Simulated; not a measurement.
# AlF2H4NSe: two geometries relaxed, part 2 of 2

Are the two ends of the reaction (exchange4) separate minima, and which lies lower? Each is relaxed from a guess. Meant to form: Al1–Se6, H5–N2; to break: Al1–N2, H5–Se6. The start is a guess near the saddle point, from which both ends are pulled out.

RKS revPBE/def2-SVP. Earlier steps stand in the parts before.

### Step 4. Pulling towards end B

Springs on the bonds that form and break draw the guess towards this end; the thresholds are loose.

input.yaml reads:

```yaml
crystal:
  periodic: [false, false, false]
  atoms:
    - { symbol: Al, position_ang: [-0.5926, -0.9168, 0.6544] }
    - { symbol: "N", position_ang: [-0.5502, 1.138, -0.233] }
    - { symbol: F, position_ang: [-1.2463, -2.0012, -0.392] }
    - { symbol: F, position_ang: [-0.9435, -0.8348, 2.256] }
    - { symbol: H, position_ang: [0.7557, 0.8607, -0.2855] }
    - { symbol: Se, position_ang: [2.137, -0.5281, 0.0884] }
    - { symbol: H, position_ang: [-0.8806, 1.3263, -1.171] }
    - { symbol: H, position_ang: [-0.6762, 1.9578, 0.348] }
    - { symbol: H, position_ang: [1.9966, -1.0019, -1.2653] }
basis:
  gaussian: { orbitals: def2-SVP }
hamiltonian:
  xc: revpbe
relax:
  f_tol: 0.15
  max_steps: 25
  restrain:
    - { distance: [0, 5], at: 2.41, k: 30.0 }
    - { distance: [4, 1], at: 1.02, k: 30.0 }
    - { distance: [0, 1], at: 3.22, k: 30.0 }
    - { distance: [4, 5], at: 2.81, k: 30.0 }
```

Command:

```sh
$ dft run input.yaml --threads 2 --pin off --max-ram 3072MiB --backend cpu --events-out ev --progress --plain --runs-dir out
```

The program printed:

```text
Warning: RAYON_NUM_THREADS=2 ignored (pool sized by the plan → 2); use --threads N
The last accepted step is kept in <dir> (removed where the run ends without a failure and the disk answers)
Engine: dft, aarch64-unknown-linux-gnu
Functional definition: revPBE
  parameter kappa = 1.245
  parameter beta = 0.06672455060314922
  exchange = pbe_x(kappa = kappa, mu = beta*pi^2/3)
  correlation = pbe_c(beta = beta)
1239 factors; their error is unknown
mean field evaluation 1: about -78906.0298 eV, gradient 7.4e1 eV
mean field evaluation 2: about -78869.5217 eV, gradient 1.5e2 eV
mean field evaluation 4: about -78915.4511 eV, gradient 1.2e1 eV
mean field evaluation 8: about -78915.8597 eV, gradient 1.6e-1 eV
mean field evaluation 16: about -78915.7166 eV, gradient 2.5e-3 eV
mean field -78915.71662273 eV, -2900.0990948912 hartree, gradient 4.5e-5 eV, S^2 0.000000; 0 other end points of the search recorded, 0 dependent functions left out
the calculation of the forces begins
reference -78915.71667402 eV, -2900.0990967764 hartree; 38, 38 occupied and 74, 74 virtual orbitals, 1239 factors
relax step   1: F+E_penalty+E_count = -78915.71662273 eV  Δ(F+E_penalty+E_count) = +0.000e0 eV  max|allowed force component| = 2.626e0 eV/Å  E_restraint = 28.38507442 eV  max|allowed force component, restraints' pulls added| = 2.847e1 eV/Å  Δτ_max = 0.0000 Å  (29 SCF iters, accepted)
  distance Al 0 - Se 5 = 2.8146 Å
  distance H 4 - N 1 = 1.3360 Å
  distance Al 0 - N 1 = 2.2386 Å
  distance H 4 - Se 5 = 1.9941 Å
these checks for a lower state are left out or cut short: starts, cluster_reference, orbital_swaps, neighbouring_geometries, increment
1239 factors; their error is unknown
mean field -78915.93830837 eV, -2900.1072416885 hartree, gradient 6.5e-6 eV, S^2 0.000000; 0 other end points of the search recorded, 0 dependent functions left out
the calculation of the forces begins
reference -78915.93835927 eV, -2900.1072435588 hartree; 38, 38 occupied and 74, 74 virtual orbitals, 1239 factors
relax step   2: F+E_penalty+E_count = -78915.93830837 eV  Δ(F+E_penalty+E_count) = -2.217e-1 eV  max|allowed force component| = 3.903e0 eV/Å  E_restraint = 12.57239761 eV  max|allowed force component, restraints' pulls added| = 1.635e1 eV/Å  Δτ_max = 0.1983 Å  (34 SCF iters, accepted)
  distance Al 0 - Se 5 = 2.7044 Å
  distance H 4 - N 1 = 1.1473 Å
  distance Al 0 - N 1 = 2.5314 Å
  distance H 4 - Se 5 = 2.2990 Å
these checks for a lower state are left out or cut short: starts, cluster_reference, orbital_swaps, neighbouring_geometries, increment
1239 factors; their error is unknown
mean field evaluation 32: about -78915.9387 eV, gradient 1.4e-1 eV
mean field -78915.93874256 eV, -2900.1072576447 hartree, gradient 2.1e-5 eV, S^2 0.000000; 0 other end points of the search recorded, 0 dependent functions left out
the calculation of the forces begins
reference -78915.93879329 eV, -2900.1072595089 hartree; 38, 38 occupied and 74, 74 virtual orbitals, 1239 factors
relax step   3: F+E_penalty+E_count = -78915.93874256 eV  Δ(F+E_penalty+E_count) = -4.342e-4 eV  max|allowed force component| = 2.553e0 eV/Å  E_restraint = 3.96762030 eV  max|allowed force component, restraints' pulls added| = 8.870e0 eV/Å  Δτ_max = 0.1949 Å  (33 SCF iters, accepted)
  distance Al 0 - Se 5 = 2.5777 Å
  distance H 4 - N 1 = 1.0087 Å
  distance Al 0 - N 1 = 2.8100 Å
  distance H 4 - Se 5 = 2.5490 Å
these checks for a lower state are left out or cut short: starts, cluster_reference, orbital_swaps, neighbouring_geometries, increment
1239 factors; their error is unknown
mean field -78915.81214297 eV, -2900.1026051954 hartree, gradient 2.1e-5 eV, S^2 0.000000; 0 other end points of the search recorded, 0 dependent functions left out
the calculation of the forces begins
reference -78915.81219427 eV, -2900.1026070807 hartree; 38, 38 occupied and 74, 74 virtual orbitals, 1239 factors
relax step   4: F+E_penalty+E_count = -78915.81214297 eV  Δ(F+E_penalty+E_count) = +1.266e-1 eV  max|allowed force component| = 1.376e0 eV/Å  E_restraint = 0.18104443 eV  max|allowed force component, restraints' pulls added| = 1.779e0 eV/Å  Δτ_max = 0.1942 Å  (35 SCF iters, accepted)
  distance Al 0 - Se 5 = 2.4196 Å
  distance H 4 - N 1 = 1.0060 Å
  distance Al 0 - N 1 = 3.1140 Å
  distance H 4 - Se 5 = 2.7865 Å
these checks for a lower state are left out or cut short: starts, cluster_reference, orbital_swaps, neighbouring_geometries, increment
1239 factors; their error is unknown
mean field -78915.87150611 eV, -2900.1047867506 hartree, gradient 5.3e-6 eV, S^2 0.000000; 0 other end points of the search recorded, 0 dependent functions left out
the calculation of the forces begins
reference -78915.87155789 eV, -2900.1047886535 hartree; 38, 38 occupied and 74, 74 virtual orbitals, 1239 factors
relax step   5: F+E_penalty+E_count = -78915.87150611 eV  Δ(F+E_penalty+E_count) = -5.936e-2 eV  max|allowed force component| = 1.619e0 eV/Å  E_restraint = 0.03200980 eV  max|allowed force component, restraints' pulls added| = 1.302e0 eV/Å  Δτ_max = 0.1942 Å  (30 SCF iters, accepted)
  distance Al 0 - Se 5 = 2.3941 Å
  distance H 4 - N 1 = 1.0303 Å
  distance Al 0 - N 1 = 3.1855 Å
  distance H 4 - Se 5 = 2.8342 Å
these checks for a lower state are left out or cut short: starts, cluster_reference, orbital_swaps, neighbouring_geometries, increment
1239 factors; their error is unknown
mean field -78916.07277110 eV, -2900.1121831026 hartree, gradient 2.4e-5 eV, S^2 0.000000; 0 other end points of the search recorded, 0 dependent functions left out
the calculation of the forces begins
reference -78916.07282450 eV, -2900.1121850651 hartree; 38, 38 occupied and 74, 74 virtual orbitals, 1239 factors
relax step   6: F+E_penalty+E_count = -78916.07277110 eV  Δ(F+E_penalty+E_count) = -2.013e-1 eV  max|allowed force component| = 1.122e0 eV/Å  E_restraint = 0.02702959 eV  max|allowed force component, restraints' pulls added| = 7.026e-1 eV/Å  Δτ_max = 0.1864 Å  (34 SCF iters, accepted)
  distance Al 0 - Se 5 = 2.3966 Å
  distance H 4 - N 1 = 1.0303 Å
  distance Al 0 - N 1 = 3.1831 Å
  distance H 4 - Se 5 = 2.8225 Å
these checks for a lower state are left out or cut short: starts, cluster_reference, orbital_swaps, neighbouring_geometries, increment
1239 factors; their error is unknown
mean field evaluation 64: about -78916.1255 eV, gradient 6.8e-4 eV
mean field -78916.12549924 eV, -2900.1141208259 hartree, gradient 6.6e-6 eV, S^2 0.000000; 0 other end points of the search recorded, 0 dependent functions left out
the calculation of the forces begins
reference -78916.12555277 eV, -2900.1141227931 hartree; 38, 38 occupied and 74, 74 virtual orbitals, 1239 factors
relax step   7: F+E_penalty+E_count = -78916.12549924 eV  Δ(F+E_penalty+E_count) = -5.273e-2 eV  max|allowed force component| = 1.063e0 eV/Å  E_restraint = 0.02196267 eV  max|allowed force component, restraints' pulls added| = 2.872e-1 eV/Å  Δτ_max = 0.1031 Å  (29 SCF iters, accepted)
  distance Al 0 - Se 5 = 2.3909 Å
  distance H 4 - N 1 = 1.0286 Å
  distance Al 0 - N 1 = 3.1895 Å
  distance H 4 - Se 5 = 2.8195 Å
these checks for a lower state are left out or cut short: starts, cluster_reference, orbital_swaps, neighbouring_geometries, increment
1239 factors; their error is unknown
mean field -78916.14957388 eV, -2900.1150055525 hartree, gradient 9.8e-6 eV, S^2 0.000000; 0 other end points of the search recorded, 0 dependent functions left out
the calculation of the forces begins
reference -78916.14962772 eV, -2900.1150075312 hartree; 38, 38 occupied and 74, 74 virtual orbitals, 1239 factors
relax step   8: F+E_penalty+E_count = -78916.14957388 eV  Δ(F+E_penalty+E_count) = -2.407e-2 eV  max|allowed force component| = 7.269e-1 eV/Å  E_restraint = 0.01565440 eV  max|allowed force component, restraints' pulls added| = 7.398e-2 eV/Å  Δτ_max = 0.1927 Å  (30 SCF iters, accepted)
  distance Al 0 - Se 5 = 2.3907 Å
  distance H 4 - N 1 = 1.0284 Å
  distance Al 0 - N 1 = 3.1966 Å
  distance H 4 - Se 5 = 2.8174 Å
these checks for a lower state are left out or cut short: starts, cluster_reference, orbital_swaps, neighbouring_geometries, increment
1239 factors; their error is unknown
mean field -78916.11990241 eV, -2900.1139151463 hartree, gradient 2.4e-5 eV, S^2 0.000000; 0 other end points of the search recorded, 0 dependent functions left out
the calculation of the forces begins
reference -78916.11995680 eV, -2900.1139171449 hartree; 38, 38 occupied and 74, 74 virtual orbitals, 1239 factors
relax step   9: F+E_penalty+E_count = -78916.11990241 eV  Δ(F+E_penalty+E_count) = +2.967e-2 eV  max|allowed force component| = 4.991e-1 eV/Å  E_restraint = 0.01371666 eV  max|allowed force component, restraints' pulls added| = 4.991e-1 eV/Å  Δτ_max = 0.1920 Å  (27 SCF iters, rejected (line search))
  distance Al 0 - Se 5 = 2.3917 Å
  distance H 4 - N 1 = 1.0313 Å
  distance Al 0 - N 1 = 3.2013 Å
  distance H 4 - Se 5 = 2.8201 Å
these checks for a lower state are left out or cut short: starts, cluster_reference, orbital_swaps, neighbouring_geometries, increment
1239 factors; their error is unknown
mean field -78916.14529437 eV, -2900.1148482835 hartree, gradient 5.6e-6 eV, S^2 0.000000; 0 other end points of the search recorded, 0 dependent functions left out
the calculation of the forces begins
reference -78916.14534834 eV, -2900.1148502668 hartree; 38, 38 occupied and 74, 74 virtual orbitals, 1239 factors
relax step  10: F+E_penalty+E_count = -78916.14529437 eV  Δ(F+E_penalty+E_count) = +4.280e-3 eV  max|allowed force component| = 7.838e-1 eV/Å  E_restraint = 0.01338222 eV  max|allowed force component, restraints' pulls added| = 3.434e-1 eV/Å  Δτ_max = 0.0946 Å  (30 SCF iters, rejected (line search))
  distance Al 0 - Se 5 = 2.3927 Å
  distance H 4 - N 1 = 1.0283 Å
  distance Al 0 - N 1 = 3.1980 Å
  distance H 4 - Se 5 = 2.8164 Å
these checks for a lower state are left out or cut short: starts, cluster_reference, orbital_swaps, neighbouring_geometries, increment
1239 factors; their error is unknown
mean field -78916.15312144 eV, -2900.1151359230 hartree, gradient 2.5e-5 eV, S^2 0.000000; 0 other end points of the search recorded, 0 dependent functions left out
the calculation of the forces begins
reference -78916.15317541 eV, -2900.1151379067 hartree; 38, 38 occupied and 74, 74 virtual orbitals, 1239 factors
relax step  11: F+E_penalty+E_count = -78916.15312144 eV  Δ(F+E_penalty+E_count) = -3.548e-3 eV  max|allowed force component| = 6.778e-1 eV/Å  E_restraint = 0.01500457 eV  max|allowed force component, restraints' pulls added| = 1.251e-1 eV/Å  Δτ_max = 0.0461 Å  (28 SCF iters, accepted)
  distance Al 0 - Se 5 = 2.3920 Å
  distance H 4 - N 1 = 1.0283 Å
  distance Al 0 - N 1 = 3.1966 Å
  distance H 4 - Se 5 = 2.8176 Å
1239 factors; their error is unknown
mean field evaluation 96: about -78916.1531 eV, gradient 2.4e-5 eV
mean field -78916.15312144 eV, -2900.1151359230 hartree, gradient 2.4e-5 eV, S^2 0.000000; 1 other end points of the search recorded, 0 dependent functions left out
the calculation of the forces begins
reference -78916.15317541 eV, -2900.1151379067 hartree; 38, 38 occupied and 74, 74 virtual orbitals, 1239 factors
Total energy: -78916.15317541 eV, -2900.1151379067 hartree
Atom 0 at    -0.235733    -1.412065     0.779947 Å, force     0.392968     0.677838    -0.396239 eV/Å
Atom 1 at    -0.554048     1.544397    -0.393127 Å, force    -0.187967    -0.495099     0.250595 eV/Å
Atom 2 at    -1.145015    -2.278036    -0.338267 Å, force     0.044300     0.047296     0.069586 eV/Å
Atom 3 at    -0.787201    -1.243922     2.356319 Å, force     0.004129     0.016599    -0.046734 eV/Å
Atom 4 at     0.466605     1.420869    -0.411132 Å, force     0.083512     0.155646    -0.075690 eV/Å
Atom 5 at     2.026996    -0.822237     0.276327 Å, force    -0.390110    -0.322293     0.143000 eV/Å
Atom 6 at    -0.858000     1.764080    -1.352739 Å, force     0.029170    -0.016216     0.102652 eV/Å
Atom 7 at    -0.753480     2.371163     0.188710 Å, force     0.014830    -0.076833    -0.075133 eV/Å
Atom 8 at     1.839776    -1.344248    -1.106039 Å, force     0.009168     0.013061     0.027963 eV/Å
Dipole moment:     0.162406     0.577990    -0.372695 e Å
```

Wall time 28 s (2 threads of Arm Neoverse V1, shared host); peak memory 0.15 GiB.

Relaxation path:

```
step  energy from step 1 (eV)  largest force component (eV/Å)
   1                   0.0000                          2.6261
   2                  -0.2217                          3.9030
   3                  -0.2221                          2.5529
   4                  -0.0955                          1.3760
   5                  -0.1549                          1.6187
   6                  -0.3561                          1.1221
   7                  -0.4089                          1.0627
   8                  -0.4330                          0.7269
  9x                  -0.4033                          0.4991
 10x                  -0.4287                          0.7838
  11                  -0.4365                          0.6778
```

Step 1 is the start. 2 steps were tried and not accepted (marked x). Energies and forces in the table leave out the springs, which the log lists apart; the run stops on the force with the springs' pull added.

After: Bond lengths: Al1–F3 1.681 Å, Al1–F4 1.678 Å, N2–H5 1.028 Å, Al1–Se6 2.392 Å, N2–H7 1.030 Å, N2–H8 1.030 Å, Se6–H9 1.489 Å. Angles: F3–Al1–F4 119.9°, F3–Al1–Se6 119.9°, F4–Al1–Se6 118.9°, H5–N2–H7 107.6°, H5–N2–H8 107.4°, H7–N2–H8 107.3°, Al1–Se6–H9 89.4°.

Pairs that crossed the distance rule for bonds on the way: came closer N2–H5; moved apart Al1–N2.

### Step 5. End point B

It starts where the restrained run ended.

input.yaml reads:

```yaml
crystal:
  periodic: [false, false, false]
  atoms:
    - { symbol: Al, position_ang: [-0.235733, -1.412065, 0.779947] }
    - { symbol: "N", position_ang: [-0.554048, 1.544397, -0.393127] }
    - { symbol: F, position_ang: [-1.145015, -2.278036, -0.338267] }
    - { symbol: F, position_ang: [-0.787201, -1.243922, 2.356319] }
    - { symbol: H, position_ang: [0.466605, 1.420869, -0.411132] }
    - { symbol: Se, position_ang: [2.026996, -0.822237, 0.276327] }
    - { symbol: H, position_ang: [-0.858, 1.76408, -1.352739] }
    - { symbol: H, position_ang: [-0.75348, 2.371163, 0.18871] }
    - { symbol: H, position_ang: [1.839776, -1.344248, -1.106039] }
basis:
  gaussian: { orbitals: def2-SVP }
hamiltonian:
  xc: revpbe
relax:
  f_tol: 0.03
  max_steps: 50
```

Command:

```sh
$ dft run input.yaml --threads 2 --pin off --max-ram 3072MiB --backend cpu --events-out ev --progress --plain --runs-dir out
```

The program printed, shortened:

```text
Warning: RAYON_NUM_THREADS=2 ignored (pool sized by the plan → 2); use --threads N
[...]
Functional definition: revPBE
[...]
1239 factors; their error is unknown
[...]
mean field -78916.15310746 eV, -2900.1151354092 hartree, gradient 3.4e-5 eV, S^2 0.000000; 0 other end points of the search recorded, 0 dependent functions left out
[...]
reference -78916.15316145 eV, -2900.1151373933 hartree; 38, 38 occupied and 74, 74 virtual orbitals, 1239 factors
relax step   1: F+E_penalty+E_count = -78916.15310746 eV  Δ(F+E_penalty+E_count) = +0.000e0 eV  max|allowed force component| = 6.774e-1 eV/Å  Δτ_max = 0.0000 Å  (28 SCF iters, accepted)
[...]
relax step   3: F+E_penalty+E_count = -78916.61186222 eV  Δ(F+E_penalty+E_count) = -2.949e-1 eV  max|allowed force component| = 6.732e-1 eV/Å  Δτ_max = 0.1976 Å  (27 SCF iters, accepted)
[...]
Total energy: -78917.27959681 eV, -2900.1565331294 hartree
Atom 0 at    -0.153034    -0.767815     0.478680 Å, force    -0.026952    -0.011840     0.001793 eV/Å
Atom 1 at    -0.493155     1.151209    -0.199460 Å, force    -0.004040     0.002901     0.002982 eV/Å
Atom 2 at    -1.135799    -1.587424    -0.638528 Å, force     0.010782     0.007704     0.010880 eV/Å
Atom 3 at    -0.763167    -0.559822     2.049453 Å, force     0.007153    -0.002190    -0.012511 eV/Å
Atom 4 at     0.385620     1.620523    -0.463038 Å, force    -0.002098     0.003477    -0.001635 eV/Å
Atom 5 at     2.184076    -1.099673     0.323266 Å, force     0.003144     0.004007    -0.001700 eV/Å
Atom 6 at    -1.113620     1.148395    -1.022756 Å, force     0.003459     0.000964     0.002769 eV/Å
Atom 7 at    -0.947958     1.715615     0.534016 Å, force     0.006690    -0.002817    -0.004342 eV/Å
Atom 8 at     2.036937    -1.621008    -1.061634 Å, force     0.001861    -0.002206     0.001763 eV/Å
Dipole moment:    -0.196268     1.146726    -0.532616 e Å
```

It took 28 s on 2 threads of Arm Neoverse V1, shared host; peak memory 0.15 GiB.

The steps of the relaxation:

```
step  energy from step 1 (eV)  largest force component (eV/Å)
   1                   0.0000                          0.6774
   2                  -0.1639                          0.5317
   3                  -0.4588                          0.6732
   4                  -0.8083                          1.2179
   5                  -0.9471                          1.8230
   6                  -1.0696                          0.7365
   7                  -1.1124                          0.2501
   8                  -1.1222                          0.1398
   9                  -1.1253                          0.0847
  10                  -1.1263                          0.0487
  11                  -1.1264                          0.0270
```

Step 1 is the start.

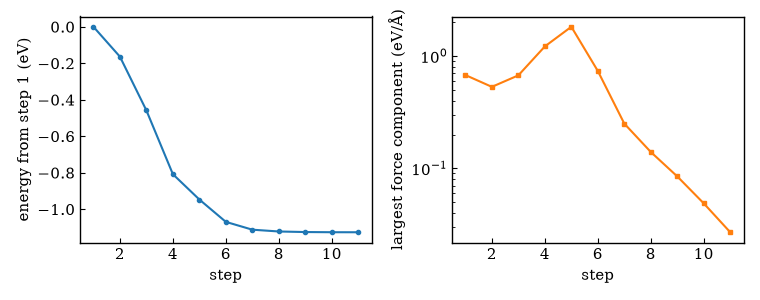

How energy and force went from step to step.

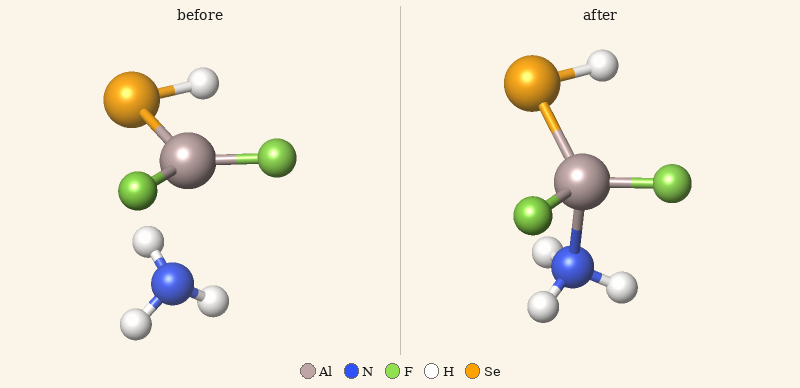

Before and after, at one scale.

After: Bond lengths: Al1–N2 2.064 Å, Al1–F3 1.699 Å, Al1–F4 1.698 Å, N2–H5 1.031 Å, Al1–Se6 2.366 Å, N2–H7 1.031 Å, N2–H8 1.031 Å, Se6–H9 1.487 Å. Angles: Al1–N2–H5 111.5°, Al1–N2–H7 111.0°, Al1–N2–H8 110.4°, H5–N2–H7 108.1°, H5–N2–H8 108.0°, H7–N2–H8 107.7°, N2–Al1–F3 97.9°, N2–Al1–F4 97.5°, N2–Al1–Se6 105.8°, F3–Al1–F4 117.4°, F3–Al1–Se6 117.4°, F4–Al1–Se6 115.7°, Al1–Se6–H9 90.7°.

Pairs that crossed the distance rule for bonds on the way: came closer Al1–N2.

### Step 6. What came out

What follows sums up all 2 parts.

| quantity | value |
| --- | --- |
| end A | 17 moves, 1.704 eV lower |
| end B | 10 moves, 1.126 eV lower |
| largest difference between the ends | 0.01 Å |
| end B relative to end A | +0.000 eV |

**Reading.** Both starts fell into the same minimum (no atom differs by more than 0.01 Å), so from this start no second minimum was found and no band was run; another arrangement could still be one.
